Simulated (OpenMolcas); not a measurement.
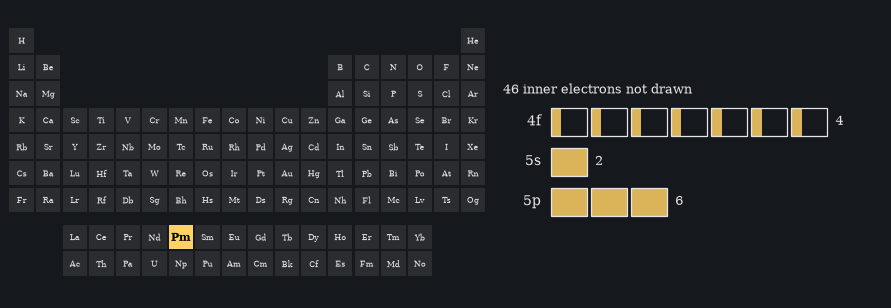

Left, the place of promethium in the periodic table; right, the outer shells of the leading configuration of the lowest level: a box for each of the 2l + 1 orbitals, shaded by the share of the shell that is filled, with the electron count at the right.

# Run report: Pm³⁺ complex, multiconfigurational calculation (part 1 of 2)

- system: Pm³⁺ with 8 ligands (F; cube, 2.51 Å), embedded in SrF2 by model potentials and point charges, whose field is part of the energies.
- method: state-averaged CASSCF, active space 4 electrons in the shell 4f, basis ANO-RCC-VDZP on the metal and ANO-RCC-VDZP on the ligands, DKH2 scalar Hamiltonian, spin-orbit coupling by RASSI with atomic mean-field integrals (OpenMolcas)

### The input
```
&GATEWAY
Basis set
Pm.ANO-RCC-VDZP.
Pm1 0.0 0.0 0.0 Angstrom
End of basis
Basis set
F.ANO-RCC-VDZP.
L1 1.449149 1.449149 1.449149 Angstrom
L2 1.449149 1.449149 -1.449149 Angstrom
L3 1.449149 -1.449149 1.449149 Angstrom
L4 1.449149 -1.449149 -1.449149 Angstrom
End of basis
Basis set
Sr.EMB-AIMP.Pascual.0s.0s.ECP.SrF2.
PseudoCharge
* 21 symmetry-unique lattice sites within 7.6 angstrom
End of basis
Basis set
F.EMB-AIMP.Pascual.0s.0s.ECP.SrF2.
PseudoCharge
* 40 symmetry-unique lattice sites within 7.6 angstrom
End of basis
Symmetry
XYZ
AngMom=0.0 0.0 0.0
AMFI
RICD
XField
1348 Angstrom 0
* Evjen-weighted lattice charges
&SEWARD
&RASSCF
FileOrb=start.orb
Symmetry=1
Spin=5
nActEl=4 0 0
Inactive=35 32
Ras2=0 7
CIRoot=35 35 1
SDav=35
CIMx=300
Iter=150 100
PrWF=0.3
OrbListing=Nothing
MaxOrb=0
LevShft=1.0
>>> COPY $Project.JobIph JOB001
&RASSCF
FileOrb=start.orb
Symmetry=1
Spin=3
nActEl=4 0 0
Inactive=35 32
Ras2=0 7
CIRoot=162 162 1
SDav=210
CIMx=300
Iter=150 100
PrWF=0.3
OrbListing=Nothing
MaxOrb=0
CIOnly
LevShft=1.0
>>> COPY $Project.JobIph JOB002
&RASSCF
FileOrb=start.orb
Symmetry=1
Spin=1
nActEl=4 0 0
Inactive=35 32
Ras2=0 7
CIRoot=162 162 1
SDav=196
CIMx=300
Iter=150 100
PrWF=0.3
OrbListing=Nothing
MaxOrb=0
CIOnly
LevShft=1.0
>>> COPY $Project.JobIph JOB003
&RASSI
NrOfJobIphs=3 33 106 31
1 2 3 4 5 6 7 8 9 10 11 12 13 14 15 16 17 18 19 20 21 22 23 24 25 26 27
28 29 30 31 32 33
1 2 3 4 5 6 7 8 9 10 11 12 13 14 15 16 17 18 19 20 21 22 23 24 25 26 27
28 29 30 31 32 33 34 35 36 37 38 39 40 41 42 43 44 45 46 47 48 49 50 51
52 53 54 55 56 57 58 59 60 61 62 63 64 65 66 67 68 69 70 71 72 73 74 75
76 77 78 79 80 81 82 83 84 85 86 87 88 89 90 91 92 93 94 95 96 97 98 99
100 101 102 103 104 105 106
1 2 3 4 5 6 7 8 9 10 11 12 13 14 15 16 17 18 19 20 21 22 23 24 25 26 27
28 29 30 31
IphNames
JOB001
JOB002
JOB003
EJob
SpinOrbit
DIPRint=1.0
SOCoupling=1000.0
Subsets=2
Property=9
'ANGMOM' 1 'ANGMOM' 2 'ANGMOM' 3 'MLTPL  1' 1 'MLTPL  1' 2 'MLTPL  1' 3
'AMFI' 1 'AMFI' 2 'AMFI' 3
SOProperty=3
'ANGMOM' 1 'ANGMOM' 2 'ANGMOM' 3
```

The file start.orb holds starting orbitals from an earlier step. A driver script formed the levels outside the program, from RASSI's spin-orbit matrix and the active-space energies, averaged over the components of each term or state.

Command:
```bash
OMP_NUM_THREADS=1 MOLCAS_MEM=2457 MOLCAS_PROJECT=a pymolcas a.inp > a.log  # once for each step of the input, in one work folder
```

### Log (extracts)
```
--- SEWARD ---
Basis set label: PM.ANO-RCC...7S6P4D2F1G.

      Electronic valence basis set:
      ------------------
      Associated Effective Charge  61.000000 au
      Associated Actual Charge     61.000000 au
      Nuclear Model: Point charge

      Shell  nPrim  nBasis  Cartesian Spherical Contaminant
         s      25       7        X
         p      22       6        X
         d      15       4                 X
         f      11       2                 X
         g       4       1                 X
                  Relativistic Douglas-Kroll-Hess integrals:
                    - DKH order of Hamiltonian: 2
                    - DKH order of Properties : 0
                  Atomic mean-field integrals
--- RASSCF ---
Wave function specifications:
      -----------------------------

      Number of closed shell electrons         134
      Number of electrons in active shells       4
      Max number of holes in RAS1 space          0
      Max nr of electrons in RAS3 space          0
      Number of inactive orbitals               67
      Number of active orbitals                  7
      Number of secondary orbitals             106
      Spin quantum number                      2.0
      State symmetry                             1
Orbital specifications:
      -----------------------

      Symmetry species                           1   2
                                                ag  au
      Frozen orbitals                            0   0
      Inactive orbitals                         35  32
      Active orbitals                            0   7
      RAS1 orbitals                              0   0
      RAS2 orbitals                              0   7
      RAS3 orbitals                              0   0
      Secondary orbitals                        57  49
      Deleted orbitals                           0   0
      Number of basis functions                 92  88
      Number of CSFs                            35
      Number of root(s) required                35
      Iter CI   SX   CI       RASSCF       Energy    max ROT     max BLB   max BLB  Level Ln srch  Step   QN
          iter iter root      energy       change     param      element    value   shift minimum  type update
 Nr of preliminary CI iterations:   1
      Total energies have been shifted. Add               -10000.00 au
        1   1    9    0  -809.81936698    0.00E+00  -5.89E-02   14  53 2 -3.14E-01*  0.92   0.00    SX    NO
        2   1    9    0  -810.63783779   -8.18E-01* -1.89E-02   15  50 1  5.58E-02*  0.50   0.00    SX    NO
        3   1    9    0  -810.72593660   -8.81E-02*  7.52E-03   17  57 1  3.07E-02*  0.54   0.00    SX    NO
        4   1    9    0  -810.74101785   -1.51E-02*  3.96E-03   30  36 1 -1.11E-02*  0.56   0.00    SX    NO
        5   1    8    0  -810.74461363   -3.60E-03* -3.68E-03   30  36 1 -5.21E-03*  0.57   1.98    LS   YES
        6   1    8    0  -810.74579149   -1.18E-03* -8.80E-04   25  72 2  3.89E-03*  0.58   1.06    QN   YES
        7   1    7    0  -810.74600508   -2.14E-04* -4.47E-04   10  47 2 -1.52E-03*  0.58   1.08    QN   YES
        8   1    7    0  -810.74603718   -3.21E-05* -2.50E-04   14  53 2 -5.15E-04*  0.58   1.56    LS   YES
        9   1    7    0  -810.74604202   -4.84E-06* -1.47E-04   12  52 2 -6.66E-04*  0.58   1.01    QN   YES
       10   1    6    0  -810.74604464   -2.62E-06* -1.20E-04   13  39 1 -2.36E-04*  0.58   1.39    QN   YES
       11   1    5    0  -810.74604527   -6.29E-07* -1.70E-05   13  39 1  8.77E-05   0.58   1.04    QN   YES
       12   1    5    0  -810.74604531   -3.95E-08*  6.19E-06   10  50 2  2.26E-05   0.58   1.13    QN   YES
       13   1    4    0  -810.74604531   -4.20E-09  -2.41E-06   12  49 2 -4.43E-06   0.58   1.27    QN   YES
      Convergence after 13 iterations
       14   1    4    0  -810.74604531   -3.57E-10  -2.41E-06   10  36 1 -1.73E-06   0.58   1.27    QN   YES
      Natural orbitals and occupation numbers for root  1
      sym 2:   0.206753   0.103785   0.980069   0.909292   0.238837   0.764880   0.796384
      Natural orbitals and occupation numbers for root  2
      sym 2:   0.995582   0.080063   0.920081   0.223275   0.280349   0.719926   0.780724
      Natural orbitals and occupation numbers for root  3
      sym 2:   0.764062   0.103725   0.897661   0.216857   0.239125   0.951805   0.826765
::    RASSCF root number  1 Total energy: -10810.81625315
::    RASSCF root number  2 Total energy: -10810.81625315
::    RASSCF root number  3 Total energy: -10810.81625315
::    RASSCF root number  4 Total energy: -10810.81583083
::    RASSCF root number  5 Total energy: -10810.81583083
::    RASSCF root number  6 Total energy: -10810.81419867
::    RASSCF root number  7 Total energy: -10810.81419867
::    RASSCF root number  8 Total energy: -10810.81419867
::    RASSCF root number  9 Total energy: -10810.81395690
::    RASSCF root number 10 Total energy: -10810.81387716
::    RASSCF root number 11 Total energy: -10810.81387716
::    RASSCF root number 12 Total energy: -10810.81387716
::    RASSCF root number 13 Total energy: -10810.81325223
::    RASSCF root number 14 Total energy: -10810.74638937
::    RASSCF root number 15 Total energy: -10810.74638937
::    RASSCF root number 16 Total energy: -10810.74638937
::    RASSCF root number 17 Total energy: -10810.74625445
::    RASSCF root number 18 Total energy: -10810.74625445
::    RASSCF root number 19 Total energy: -10810.74625445
::    RASSCF root number 20 Total energy: -10810.74609771
::    RASSCF root number 21 Total energy: -10810.74435069
::    RASSCF root number 22 Total energy: -10810.70815975
::    RASSCF root number 23 Total energy: -10810.70815975
::    RASSCF root number 24 Total energy: -10810.70815975
::    RASSCF root number 25 Total energy: -10810.70657496
::    RASSCF root number 26 Total energy: -10810.70611081
::    RASSCF root number 27 Total energy: -10810.70611081
::    RASSCF root number 28 Total energy: -10810.70611081
::    RASSCF root number 29 Total energy: -10810.70577826
::    RASSCF root number 30 Total energy: -10810.70577826
--- RASSCF ---
Wave function specifications:
      -----------------------------

      Number of closed shell electrons         134
      Number of electrons in active shells       4
      Max number of holes in RAS1 space          0
      Max nr of electrons in RAS3 space          0
      Number of inactive orbitals               67
      Number of active orbitals                  7
      Number of secondary orbitals             106
      Spin quantum number                      1.0
      State symmetry                             1
Orbital specifications:
      -----------------------

      Symmetry species                           1   2
                                                ag  au
      Frozen orbitals                            0   0
      Inactive orbitals                         35  32
      Active orbitals                            0   7
      RAS1 orbitals                              0   0
      RAS2 orbitals                              0   7
      RAS3 orbitals                              0   0
      Secondary orbitals                        57  49
      Deleted orbitals                           0   0
      Number of basis functions                 92  88
      Number of CSFs                           210
      Number of root(s) required               162
      Iter CI   SX   CI       RASSCF       Energy    max ROT     max BLB   max BLB  Level Ln srch  Step   QN
          iter iter root      energy       change     param      element    value   shift minimum  type update
 Nr of preliminary CI iterations:   1
        1   1    0    0-10810.65257302    0.00E+00   0.00E+00   34  41 2 -7.15E-03*  0.00   0.00    SX    NO
      Natural orbitals and occupation numbers for root  1
      sym 2:   0.606072   0.531594   0.547823   0.610817   0.542603   0.586470   0.574621
      Natural orbitals and occupation numbers for root  2
      sym 2:   0.541747   0.530849   0.609761   0.570321   0.550619   0.607682   0.589021
      Natural orbitals and occupation numbers for root  3
      sym 2:   0.541038   0.529961   0.607953   0.555908   0.608781   0.563771   0.592589
::    RASSCF root number  1 Total energy: -10810.73301414
::    RASSCF root number  2 Total energy: -10810.73301414
::    RASSCF root number  3 Total energy: -10810.73301414
::    RASSCF root number  4 Total energy: -10810.73297066
::    RASSCF root number  5 Total energy: -10810.73297066
::    RASSCF root number  6 Total energy: -10810.73296488
::    RASSCF root number  7 Total energy: -10810.73296488
::    RASSCF root number  8 Total energy: -10810.73296488
::    RASSCF root number  9 Total energy: -10810.73295359
::    RASSCF root number 10 Total energy: -10810.73274258
::    RASSCF root number 11 Total energy: -10810.73274258
::    RASSCF root number 12 Total energy: -10810.73274258
::    RASSCF root number 13 Total energy: -10810.73263150
::    RASSCF root number 14 Total energy: -10810.73263150
::    RASSCF root number 15 Total energy: -10810.73263150
::    RASSCF root number 16 Total energy: -10810.71107035
::    RASSCF root number 17 Total energy: -10810.71107035
::    RASSCF root number 18 Total energy: -10810.71107035
::    RASSCF root number 19 Total energy: -10810.71008917
::    RASSCF root number 20 Total energy: -10810.71008917
::    RASSCF root number 21 Total energy: -10810.71008917
::    RASSCF root number 22 Total energy: -10810.70964577
::    RASSCF root number 23 Total energy: -10810.70964577
::    RASSCF root number 24 Total energy: -10810.70915113
::    RASSCF root number 25 Total energy: -10810.70915113
::    RASSCF root number 26 Total energy: -10810.70915113
::    RASSCF root number 27 Total energy: -10810.70298162
::    RASSCF root number 28 Total energy: -10810.70187232
::    RASSCF root number 29 Total energy: -10810.70187232
::    RASSCF root number 30 Total energy: -10810.70187232
--- RASSCF ---
Wave function specifications:
      -----------------------------

      Number of closed shell electrons         134
      Number of electrons in active shells       4
      Max number of holes in RAS1 space          0
      Max nr of electrons in RAS3 space          0
      Number of inactive orbitals               67
      Number of active orbitals                  7
      Number of secondary orbitals             106
      Spin quantum number                      0.0
      State symmetry                             1
Orbital specifications:
      -----------------------

      Symmetry species                           1   2
                                                ag  au
      Frozen orbitals                            0   0
      Inactive orbitals                         35  32
      Active orbitals                            0   7
      RAS1 orbitals                              0   0
      RAS2 orbitals                              0   7
      RAS3 orbitals                              0   0
      Secondary orbitals                        57  49
      Deleted orbitals                           0   0
      Number of basis functions                 92  88
      Number of CSFs                           196
      Number of root(s) required               162
      Iter CI   SX   CI       RASSCF       Energy    max ROT     max BLB   max BLB  Level Ln srch  Step   QN
          iter iter root      energy       change     param      element    value   shift minimum  type update
 Nr of preliminary CI iterations:   1
        1   1    0    0-10810.58325532    0.00E+00   0.00E+00   34  41 2 -1.27E-02*  0.00   0.00    SX    NO
      Natural orbitals and occupation numbers for root  1
      sym 2:   0.270019   0.267318   0.895987   0.422704   0.630657   0.794150   0.719166
      Natural orbitals and occupation numbers for root  2
      sym 2:   0.612267   0.267318   0.887003   0.459434   0.251666   0.812167   0.710146
      Natural orbitals and occupation numbers for root  3
      sym 2:   0.857277   0.185959   0.747666   0.516188   0.558025   0.305592   0.829292
::    RASSCF root number  1 Total energy: -10810.68380200
::    RASSCF root number  2 Total energy: -10810.68380200
::    RASSCF root number  3 Total energy: -10810.68375811
::    RASSCF root number  4 Total energy: -10810.68375811
::    RASSCF root number  5 Total energy: -10810.68375811
::    RASSCF root number  6 Total energy: -10810.68290469
::    RASSCF root number  7 Total energy: -10810.68290469
::    RASSCF root number  8 Total energy: -10810.68290469
::    RASSCF root number  9 Total energy: -10810.68266912
::    RASSCF root number 10 Total energy: -10810.68239631
::    RASSCF root number 11 Total energy: -10810.68239631
::    RASSCF root number 12 Total energy: -10810.68239631
::    RASSCF root number 13 Total energy: -10810.68216370
::    RASSCF root number 14 Total energy: -10810.68216370
::    RASSCF root number 15 Total energy: -10810.68163763
::    RASSCF root number 16 Total energy: -10810.68163763
::    RASSCF root number 17 Total energy: -10810.68163763
::    RASSCF root number 18 Total energy: -10810.66787025
::    RASSCF root number 19 Total energy: -10810.66787025
::    RASSCF root number 20 Total energy: -10810.66787025
::    RASSCF root number 21 Total energy: -10810.66776589
::    RASSCF root number 22 Total energy: -10810.66776589
::    RASSCF root number 23 Total energy: -10810.65731972
::    RASSCF root number 24 Total energy: -10810.65708374
::    RASSCF root number 25 Total energy: -10810.65708374
::    RASSCF root number 26 Total energy: -10810.65708374
::    RASSCF root number 27 Total energy: -10810.65693277
::    RASSCF root number 28 Total energy: -10810.65693277
::    RASSCF root number 29 Total energy: -10810.65457710
::    RASSCF root number 30 Total energy: -10810.65457710
```

(Continued in part 2.) Outcome of the run: converged.

The OpenMolcas run behind this (21 atoms in its input) took 98 s (wall time) on one thread of Arm Neoverse V2. The host was shared with other jobs, which can slow a run.
